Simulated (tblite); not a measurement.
Geometry relaxation, with input and output: C$_{4}$H$_{9}$AlCl (part 1 of 2)

The run: geometry relaxation of C$_{4}$H$_{9}$AlCl, multiplicity 2, SMILES [CH2][CH2][Al]([Cl])[CH2]C. Method and program: GFN2-xTB geometry optimisation, gas phase (tblite 0.8.0).

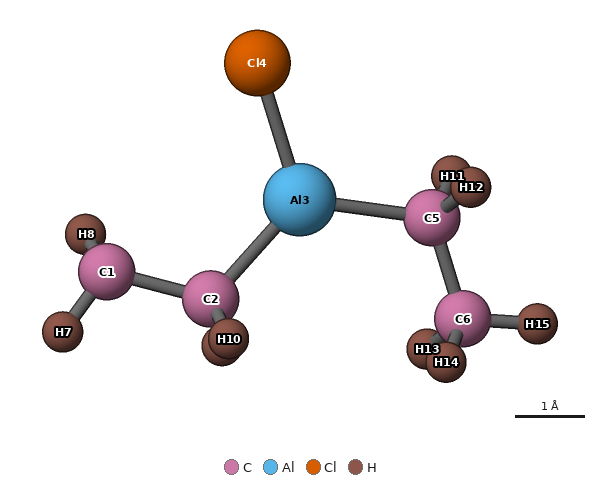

Figure 1. The starting structure (ball-and-stick view, seen on its broad side; atoms are numbered from 1 in the order of the input). Sticks mark near contacts. Bond lengths as drawn: Al–C 1.94 to 1.97 Å, Al–Cl 2.11 Å, C–C 1.55 to 1.56 Å and C–H 1.08 to 1.11 Å.

Summary

- outcome: converged
- total energy: −509.8137 eV
- hardware: 1 CPU thread, shared host
- wall time: 1.2 s
- peak memory: 0.61 GiB

The input
```
{"job": {"kind": "relax", "xc": "GFN2-xTB", "basis": "xTB"}, "charge": 0, "multiplicity": 2}
C      2.654600    -0.591000     0.721400
C      1.348900    -0.361100    -0.102600
Al    -0.126800     0.513900     0.800800
Cl     0.206100     1.492300     2.639500
C     -1.951800     0.643800     0.066300
C     -2.164400    -0.017700    -1.316100
H      3.437800    -1.039700     0.111600
H      2.478400    -1.234600     1.597700
H      0.990400    -1.337400    -0.479400
H      1.562100     0.225600    -0.983100
H     -2.660900     0.233200     0.794500
H     -2.213400     1.715900     0.004900
H     -1.952100    -1.094700    -1.260500
H     -1.484200     0.411300    -2.086100
H     -3.194000     0.113800    -1.674800
```

The first line tells a small driver script what to run in tblite; the rest is the geometry in Å.

Run as:
```bash
OMP_NUM_THREADS=1 python <driver script> task.json out
```

Output
```
step      E/eV     max force
  0    -508.98516    2.683
  1    -509.19999    1.696
  2    -509.31081    0.880
  3    -509.34425    0.636
  4    -509.41919    0.565
  5    -509.44118    0.588
  6    -509.46406    0.515
  7    -509.49225    0.475
  8    -509.51810    0.385
  9    -509.53729    0.318
 10    -509.55262    0.326
 11    -509.56629    0.376
 12    -509.58279    0.411
 13    -509.60104    0.518
 14    -509.62021    0.449
 15    -509.64128    0.383
 16    -509.65864    0.523
 17    -509.68748    0.689
 18    -509.70958    0.515
 19    -509.72541    0.301
 20    -509.73136    0.370
 21    -509.73852    0.325
 22    -509.74512    0.241
 23    -509.75374    0.176
 24    -509.75649    0.165
 25    -509.76162    0.143
 26    -509.76481    0.202
 27    -509.76767    0.199
 28    -509.77118    0.134
 29    -509.77380    0.145
 30    -509.77780    0.158
 31    -509.78148    0.200
 32    -509.78514    0.194
 33    -509.78810    0.121
 34    -509.79081    0.157
 35    -509.79266    0.100
 36    -509.79392    0.113
 37    -509.79501    0.095
 38    -509.79646    0.110
 39    -509.79783    0.107
 40    -509.79892    0.079
 41    -509.79977    0.075
 42    -509.80077    0.089
 43    -509.80190    0.082
 44    -509.80277    0.075
 45    -509.80332    0.064
 46    -509.80379    0.072
 47    -509.80441    0.064
 48    -509.80505    0.061
 49    -509.80542    0.036
 50    -509.80557    0.029
 51    -509.80567    0.031
 52    -509.80581    0.035
 53    -509.80595    0.036
 54    -509.80607    0.024
 55    -509.80617    0.030
 56    -509.80631    0.035
 57    -509.80652    0.049
 58    -509.80680    0.052
 59    -509.80707    0.050
 60    -509.80733    0.038
 61    -509.80763    0.048
 62    -509.80803    0.073
 63    -509.80852    0.069
 64    -509.80898    0.061
 65    -509.80935    0.056
 66    -509.80968    0.057
 67    -509.81004    0.071
 68    -509.81034    0.052
 69    -509.81052    0.026
 70    -509.81063    0.027
 71    -509.81074    0.028
 72    -509.81087    0.031
 73    -509.81100    0.021
 74    -509.81110    0.028
 75    -509.81121    0.033
 76    -509.81137    0.042
 77    -509.81159    0.046
 78    -509.81184    0.031
 79    -509.81205    0.034
 80    -509.81220    0.038
 81    -509.81234    0.032
 82    -509.81246    0.028
 83    -509.81255    0.022
 84    -509.81260    0.020
 85    -509.81265    0.021
 86    -509.81273    0.029
 87    -509.81283    0.029
 88    -509.81293    0.025
 89    -509.81299    0.021
 90    -509.81305    0.021
 91    -509.81312    0.028
 92    -509.81324    0.031
 93    -509.81339    0.025
 94    -509.81351    0.028
 95    -509.81358    0.025
 96    -509.81362    0.021
 97    -509.81366    0.016
 98    -509.81370    0.011
 99    -509.81372    0.007
```

Trajectory as extended XYZ (Å, eV, eV/Å), 32 of the 100 frames kept, from step=0 to step=99
```
15
Properties=species:S:1:pos:R:3:forces:R:3 step=0 energy=-508.98516
C     2.6546   -0.5910    0.7214   -1.8910  -1.5450  -1.1110
C     1.3489   -0.3611   -0.1026    1.7590  -0.7130   0.8370
Al   -0.1268    0.5139    0.8008   -0.0560   1.0270   1.7860
Cl    0.2061    1.4923    2.6395   -0.1810  -0.4840  -0.8730
C    -1.9518    0.6438    0.0663   -0.2490   0.0990  -0.5400
C    -2.1644   -0.0177   -1.3161    0.2250   0.0470  -0.2540
H     3.4378   -1.0397    0.1116    0.2600   0.7680   0.1490
H     2.4784   -1.2346    1.5977    0.0870   0.7150  -0.1160
H     0.9904   -1.3374   -0.4794    0.1060   0.0720   0.1070
H     1.5621    0.2256   -0.9831    0.3820   0.1620  -0.5690
H    -2.6609    0.2332    0.7945   -0.1410  -0.0820  -0.0380
H    -2.2134    1.7159    0.0049   -0.0300  -0.1330  -0.0490
H    -1.9521   -1.0947   -1.2605   -0.1020   0.3290  -0.0290
H    -1.4842    0.4113   -2.0861   -0.4150  -0.2240   0.5750
H    -3.1940    0.1138   -1.6748    0.2470  -0.0380   0.1260
15
Properties=species:S:1:pos:R:3:forces:R:3 step=3 energy=-509.34425
C     2.5964   -0.6752    0.6744    0.0800  -0.4810  -0.1180
C     1.3905   -0.3779   -0.0910   -0.4820   0.0850  -0.2760
Al   -0.1248    0.5505    0.8650    0.0260  -0.1240  -0.2750
Cl    0.1999    1.4779    2.6147    0.0550   0.2090   0.4300
C    -1.9574    0.6446    0.0500    0.0950   0.0080   0.1510
C    -2.1622   -0.0169   -1.3186   -0.0450   0.0050   0.1170
H     3.4575   -0.9934    0.1191    0.4740   0.4200  -0.0540
H     2.4780   -1.2034    1.6015   -0.0850   0.0380   0.2990
H     0.9894   -1.3322   -0.4733   -0.2870   0.0170  -0.0310
H     1.5848    0.2217   -0.9963    0.2980  -0.1700   0.0080
H    -2.6666    0.2298    0.7865   -0.0410  -0.0210  -0.1530
H    -2.2178    1.7127   -0.0006   -0.0790  -0.0030  -0.1040
H    -1.9562   -1.0825   -1.2617   -0.0050  -0.0570   0.0120
H    -1.4966    0.4057   -2.0656    0.0650   0.0700  -0.0010
H    -3.1844    0.1120   -1.6701   -0.0690   0.0060  -0.0030
15
Properties=species:S:1:pos:R:3:forces:R:3 step=6 energy=-509.46406
C     2.5690   -0.8116    0.6232    0.1390   0.2010   0.1140
C     1.3721   -0.3911   -0.1165    0.3680  -0.3250  -0.0090
Al   -0.1169    0.5652    0.8768    0.1060   0.0880   0.0340
Cl    0.2030    1.4968    2.6592   -0.0130  -0.0520  -0.0580
C    -1.9517    0.6485    0.0586   -0.0940  -0.0200  -0.0390
C    -2.1632   -0.0159   -1.3075    0.0440  -0.0230  -0.0580
H     3.5323   -0.8828    0.1295   -0.2370   0.2200   0.2980
H     2.4689   -1.1723    1.6377    0.1140  -0.0800  -0.2480
H     0.9244   -1.3273   -0.4835   -0.4670   0.1160  -0.1840
H     1.6497    0.1897   -1.0106    0.0120  -0.1770  -0.0170
H    -2.6805    0.2230    0.7612   -0.0520   0.0000   0.0960
H    -2.2333    1.7092   -0.0206   -0.0110   0.0230   0.0120
H    -1.9600   -1.0836   -1.2593    0.0080  -0.0170   0.0310
H    -1.4955    0.4129   -2.0502    0.0420   0.0220  -0.0440
H    -3.1875    0.1128   -1.6641    0.0400   0.0240   0.0710
15
Properties=species:S:1:pos:R:3:forces:R:3 step=10 energy=-509.55262
C     2.5703   -0.8682    0.6048   -0.1350   0.0870  -0.0080
C     1.4072   -0.4649   -0.1476   -0.2530   0.1940  -0.0420
Al   -0.0863    0.5889    0.8791   -0.0250  -0.0280  -0.1290
Cl    0.2044    1.5014    2.6835    0.0150  -0.0790  -0.1520
C    -1.9601    0.6480    0.0632    0.1130   0.0090   0.0570
C    -2.1538   -0.0178   -1.3064    0.0080   0.0280   0.0690
H     3.5572   -0.7361    0.2030    0.0560   0.2140   0.0980
H     2.4861   -1.1829    1.6258   -0.0040  -0.3220   0.0530
H     0.7732   -1.2906   -0.5241    0.0750   0.0640   0.1790
H     1.7062    0.1156   -1.0294   -0.0410  -0.1300  -0.1490
H    -2.6991    0.2201    0.7603    0.1050   0.0500   0.0140
H    -2.2477    1.7084   -0.0323    0.0410  -0.0450   0.0680
H    -1.9596   -1.0878   -1.2518    0.0370   0.0350  -0.0250
H    -1.4860    0.4209   -2.0472   -0.0210  -0.0670   0.0200
H    -3.1814    0.1184   -1.6467    0.0300  -0.0110  -0.0540
15
Properties=species:S:1:pos:R:3:forces:R:3 step=13 energy=-509.60104
C     2.5519   -0.8206    0.6213   -0.2860  -0.3440   0.2220
C     1.3947   -0.4758   -0.1689    0.2900   0.3460   0.2400
Al   -0.0707    0.5957    0.8474   -0.1250  -0.0030  -0.2300
Cl    0.2077    1.4769    2.6441    0.0950   0.1030   0.2070
C    -1.9465    0.6455    0.0712    0.0180   0.0600   0.0070
C    -2.1453   -0.0150   -1.2969   -0.0050  -0.0260  -0.0470
H     3.5474   -0.6294    0.2775    0.0740   0.3170  -0.1010
H     2.5020   -1.2804    1.6010   -0.2650  -0.0720  -0.2850
H     0.7053   -1.2497   -0.5077    0.0190  -0.4800   0.1940
H     1.7060    0.0451   -1.0701    0.0340   0.1520  -0.2770
H    -2.6824    0.2316    0.7778    0.0880  -0.0720   0.0060
H    -2.2409    1.7024   -0.0153    0.0730   0.0600   0.0090
H    -1.9490   -1.0819   -1.2520    0.0160  -0.1030   0.0400
H    -1.4827    0.4093   -2.0483    0.0700   0.0570   0.0360
H    -3.1666    0.1200   -1.6468   -0.0970   0.0040  -0.0210
15
Properties=species:S:1:pos:R:3:forces:R:3 step=16 energy=-509.65864
C     2.5294   -0.8226    0.6317    0.3360   0.0910  -0.2290
C     1.3944   -0.4436   -0.1709    0.0010  -0.4200  -0.3110
Al   -0.0759    0.6055    0.8119    0.0990   0.2270   0.2030
Cl    0.2203    1.4673    2.6299    0.0550   0.0120   0.0250
C    -1.9354    0.6487    0.0729   -0.1680  -0.0270  -0.1360
C    -2.1430   -0.0159   -1.2938   -0.0250  -0.0410  -0.0810
H     3.5276   -0.5349    0.3183   -0.3020   0.0850   0.1730
H     2.4747   -1.3589    1.5653   -0.2570  -0.0370  -0.1870
H     0.6994   -1.2664   -0.4554    0.2870   0.0510   0.2170
H     1.7036    0.0171   -1.1204   -0.0540   0.0000   0.2190
H    -2.6567    0.2314    0.7886    0.0000  -0.0840   0.0390
H    -2.2263    1.7056   -0.0015    0.0070   0.0970  -0.0420
H    -1.9409   -1.0849   -1.2489   -0.0390  -0.0040   0.0550
H    -1.4753    0.4055   -2.0421    0.0550   0.0650   0.0080
H    -3.1651    0.1197   -1.6516    0.0050  -0.0160   0.0460
15
Properties=species:S:1:pos:R:3:forces:R:3 step=19 energy=-509.72541
C     2.5246   -0.8258    0.6140    0.0540   0.1000  -0.0680
C     1.4151   -0.4776   -0.2065   -0.1070  -0.1020  -0.0060
Al   -0.0616    0.6538    0.7903    0.0970   0.0640   0.0140
Cl    0.2471    1.4627    2.6295    0.0660   0.0270   0.0440
C    -1.9424    0.6525    0.0628    0.1480   0.0250   0.1200
C    -2.1400   -0.0208   -1.3005    0.0040   0.0820   0.1130
H     3.4810   -0.3715    0.4080   -0.0810  -0.0960   0.2730
H     2.4081   -1.4597    1.4814    0.1010   0.1010  -0.2070
H     0.6950   -1.2873   -0.3755    0.1030  -0.1030  -0.1050
H     1.7050   -0.0293   -1.1610   -0.1280  -0.0390   0.1110
H    -2.6302    0.2183    0.8047   -0.0420   0.0400  -0.1000
H    -2.2128    1.7202    0.0043   -0.1310  -0.0990  -0.0820
H    -1.9371   -1.0909   -1.2356   -0.0430   0.1000  -0.0260
H    -1.4572    0.4114   -2.0324   -0.0760  -0.0590  -0.0120
H    -3.1638    0.1176   -1.6495    0.0340  -0.0440  -0.0690
15
Properties=species:S:1:pos:R:3:forces:R:3 step=22 energy=-509.74512
C     2.5221   -0.8165    0.6057    0.0590  -0.0320   0.0560
C     1.4152   -0.5002   -0.2170   -0.0940   0.1220   0.0670
Al   -0.0465    0.6727    0.7865    0.0210   0.0030  -0.0170
Cl    0.2602    1.4636    2.6334    0.0810   0.0310   0.0420
C    -1.9336    0.6555    0.0696    0.0100   0.0330  -0.0050
C    -2.1377   -0.0154   -1.2934    0.0150   0.0030   0.0040
H     3.4702   -0.3292    0.4587   -0.0690  -0.0340   0.1250
H     2.4038   -1.4808    1.4431    0.1130  -0.0080  -0.0050
H     0.6910   -1.3012   -0.3699    0.0600  -0.2090  -0.1050
H     1.6948   -0.0477   -1.1636   -0.1020   0.0650  -0.1150
H    -2.6287    0.2189    0.8015   -0.0040   0.0200  -0.0290
H    -2.2224    1.7156   -0.0017   -0.0850  -0.0110  -0.0290
H    -1.9397   -1.0842   -1.2336    0.0020  -0.0010   0.0120
H    -1.4586    0.4083   -2.0322   -0.0210  -0.0050  -0.0140
H    -3.1594    0.1142   -1.6530    0.0160   0.0230   0.0110
15
Properties=species:S:1:pos:R:3:forces:R:3 step=26 energy=-509.76481
C     2.5145   -0.8057    0.6073   -0.0480   0.0700  -0.0870
C     1.3943   -0.5044   -0.2193    0.1000  -0.0870   0.0220
Al   -0.0316    0.6935    0.7852   -0.1710  -0.1070  -0.0050
Cl    0.2999    1.4707    2.6383    0.0680   0.0030  -0.0590
C    -1.9308    0.6682    0.0664    0.0320   0.0430   0.0140
C    -2.1327   -0.0129   -1.2925    0.0080   0.0150   0.0210
H     3.4510   -0.2864    0.5347   -0.0440   0.0910  -0.0460
H     2.4121   -1.5202    1.3976    0.0260  -0.1290   0.1430
H     0.7343   -1.3650   -0.3755    0.0210   0.0570  -0.0680
H     1.6444   -0.0461   -1.1787   -0.0310   0.0000   0.0820
H    -2.6207    0.2209    0.7974    0.0390   0.0130  -0.0060
H    -2.2505    1.7175   -0.0129   -0.0350   0.0340  -0.0120
H    -1.9402   -1.0815   -1.2251    0.0340  -0.0050   0.0060
H    -1.4597    0.4069   -2.0376    0.0270  -0.0120  -0.0150
H    -3.1536    0.1179   -1.6512   -0.0270   0.0150   0.0110
15
Properties=species:S:1:pos:R:3:forces:R:3 step=29 energy=-509.77380
C     2.5113   -0.8054    0.6143    0.0990  -0.0490   0.0630
C     1.3959   -0.5190   -0.2180   -0.0410   0.0020   0.0370
Al   -0.0475    0.6798    0.7887   -0.0080  -0.0900   0.0040
Cl    0.3222    1.4729    2.6292    0.0490  -0.0130  -0.0680
C    -1.9353    0.6788    0.0614    0.0220   0.0290   0.0260
C    -2.1291   -0.0131   -1.2951   -0.0210   0.0600   0.0580
H     3.4394   -0.2631    0.5495   -0.1370   0.0330  -0.0350
H     2.4317   -1.5369    1.4029   -0.0040   0.0610  -0.0830
H     0.7413   -1.3734   -0.4005   -0.0200  -0.0830   0.0140
H     1.6260   -0.0444   -1.1726    0.0840   0.0640   0.0680
H    -2.6154    0.2239    0.7980    0.0020   0.0230  -0.0350
H    -2.2666    1.7259   -0.0181   -0.0090  -0.0310  -0.0210
H    -1.9342   -1.0838   -1.2196   -0.0030   0.1060  -0.0140
H    -1.4550    0.4069   -2.0429   -0.0410  -0.0550   0.0410
H    -3.1539    0.1246   -1.6430    0.0300  -0.0570  -0.0530
15
Properties=species:S:1:pos:R:3:forces:R:3 step=32 energy=-509.78514
C     2.5109   -0.8101    0.6211   -0.0410   0.0160  -0.0450
C     1.3897   -0.5474   -0.2102   -0.1410   0.0150  -0.0120
Al   -0.0689    0.6496    0.7981    0.1810  -0.0680   0.0170
Cl    0.3768    1.4776    2.6066    0.0190  -0.0280  -0.0620
C    -1.9376    0.7034    0.0576   -0.0880  -0.0300  -0.0340
C    -2.1275   -0.0018   -1.2891   -0.0180  -0.0280  -0.0680
H     3.3989   -0.2088    0.5799   -0.0010   0.0450   0.0060
H     2.4524   -1.5631    1.3864    0.0370  -0.0010  -0.0060
H     0.7722   -1.4218   -0.4294   -0.0030  -0.0310   0.0410
H     1.6017   -0.0252   -1.1456    0.1050   0.0180   0.0820
H    -2.6061    0.2313    0.7905   -0.0870   0.0210   0.0590
H    -2.2993    1.7358   -0.0341    0.0350   0.0550   0.0330
H    -1.9271   -1.0681   -1.2104    0.0020  -0.0270   0.0570
H    -1.4548    0.3988   -2.0443    0.0150   0.0670  -0.0180
H    -3.1505    0.1233   -1.6429   -0.0150  -0.0260  -0.0500
15
Properties=species:S:1:pos:R:3:forces:R:3 step=35 energy=-509.79266
C     2.5066   -0.8089    0.6230   -0.0820  -0.0070   0.0140
C     1.3744   -0.5603   -0.2049    0.0430  -0.0120   0.0050
Al   -0.0649    0.6212    0.8002   -0.0850   0.0140  -0.0510
Cl    0.4090    1.4753    2.5839    0.0310  -0.0040   0.0100
C    -1.9456    0.7134    0.0549    0.0170  -0.0270   0.0310
C    -2.1289    0.0029   -1.2910    0.0020  -0.0260  -0.0110
H     3.3700   -0.1711    0.5950   -0.0020  -0.0030   0.0220
H     2.4682   -1.5785    1.3739    0.0660   0.0300  -0.0160
H     0.7824   -1.4490   -0.4382    0.0270   0.0170  -0.0220
H     1.6057   -0.0149   -1.1218   -0.0080  -0.0320  -0.0060
H    -2.6106    0.2396    0.7930   -0.0660   0.0420  -0.0020
H    -2.3094    1.7461   -0.0372    0.0740   0.0060   0.0410
H    -1.9223   -1.0606   -1.1994    0.0040  -0.0560   0.0290
H    -1.4535    0.4009   -2.0456    0.0040   0.0670  -0.0060
H    -3.1504    0.1175   -1.6516   -0.0250  -0.0090  -0.0400
15
Properties=species:S:1:pos:R:3:forces:R:3 step=38 energy=-509.79646
C     2.4969   -0.8021    0.6319    0.0960  -0.0030   0.0540
C     1.3696   -0.5662   -0.2029    0.0080  -0.0090  -0.0240
Al   -0.0730    0.6093    0.7938   -0.0290   0.0440   0.0350
Cl    0.4271    1.4706    2.5693    0.0140  -0.0170  -0.0140
C    -1.9497    0.7133    0.0562   -0.0480  -0.0150  -0.0120
C    -2.1290    0.0013   -1.2935   -0.0180   0.0180   0.0380
H     3.3551   -0.1542    0.6070   -0.0460  -0.0150   0.0100
H     2.4887   -1.5871    1.3676   -0.0050   0.0310  -0.0200
H     0.7865   -1.4559   -0.4472    0.0170  -0.0370  -0.0120
H     1.6049   -0.0174   -1.1153   -0.0030   0.0040  -0.0420
H    -2.6221    0.2509    0.7958   -0.0520   0.0130  -0.0390
H    -2.3014    1.7513   -0.0307    0.0690  -0.0130  -0.0070
H    -1.9186   -1.0636   -1.1913   -0.0070   0.0580  -0.0410
H    -1.4532    0.4097   -2.0465   -0.0370  -0.0260   0.0680
H    -3.1511    0.1137   -1.6601    0.0400  -0.0320   0.0040
15
Properties=species:S:1:pos:R:3:forces:R:3 step=42 energy=-509.80077
C     2.4926   -0.7948    0.6413   -0.0180   0.0340  -0.0800
C     1.3674   -0.5847   -0.2042    0.0160   0.0190   0.0040
Al   -0.0862    0.5993    0.7939    0.0260  -0.0710  -0.0150
Cl    0.4677    1.4645    2.5494    0.0030   0.0040   0.0160
C    -1.9639    0.7150    0.0585    0.0110   0.0140   0.0490
C    -2.1335    0.0046   -1.2891   -0.0010  -0.0020  -0.0020
H     3.3230   -0.1154    0.6383    0.0310   0.0310   0.0070
H     2.5118   -1.6011    1.3477   -0.0120  -0.0460   0.0750
H     0.8108   -1.4887   -0.4605    0.0260   0.0210   0.0040
H     1.5969   -0.0175   -1.1081   -0.0140  -0.0270  -0.0200
H    -2.6521    0.2677    0.7896   -0.0700   0.0040  -0.0010
H    -2.2838    1.7615   -0.0303   -0.0020   0.0270  -0.0340
H    -1.9142   -1.0560   -1.1864    0.0200  -0.0320  -0.0250
H    -1.4570    0.4177   -2.0345    0.0400   0.0070  -0.0080
H    -3.1488    0.1014   -1.6716   -0.0550   0.0180   0.0290
15
Properties=species:S:1:pos:R:3:forces:R:3 step=45 energy=-509.80332
C     2.4975   -0.7970    0.6377    0.0060   0.0040   0.0130
C     1.3712   -0.5880   -0.2068    0.0150  -0.0090  -0.0020
Al   -0.0894    0.5865    0.7969   -0.0190  -0.0470   0.0060
Cl    0.4782    1.4614    2.5463   -0.0090  -0.0180  -0.0200
C    -1.9741    0.7132    0.0657    0.0310  -0.0130   0.0050
C    -2.1377    0.0051   -1.2858    0.0230  -0.0080  -0.0040
H     3.3192   -0.1053    0.6410    0.0150  -0.0010   0.0060
H     2.5190   -1.5966    1.3578   -0.0310   0.0450  -0.0340
H     0.8181   -1.4923   -0.4680    0.0160   0.0010   0.0190
H     1.6005   -0.0220   -1.1117   -0.0090  -0.0090  -0.0040
H    -2.6844    0.2761    0.7830   -0.0140   0.0600  -0.0040
H    -2.2673    1.7686   -0.0352   -0.0230  -0.0410   0.0000
H    -1.9106   -1.0554   -1.1928   -0.0050  -0.0220   0.0160
H    -1.4552    0.4222   -2.0241   -0.0040   0.0270  -0.0240
H    -3.1544    0.0973   -1.6698    0.0080   0.0310   0.0270
```

Hardware: one thread of Arm Neoverse N1. The machine was shared with other jobs.
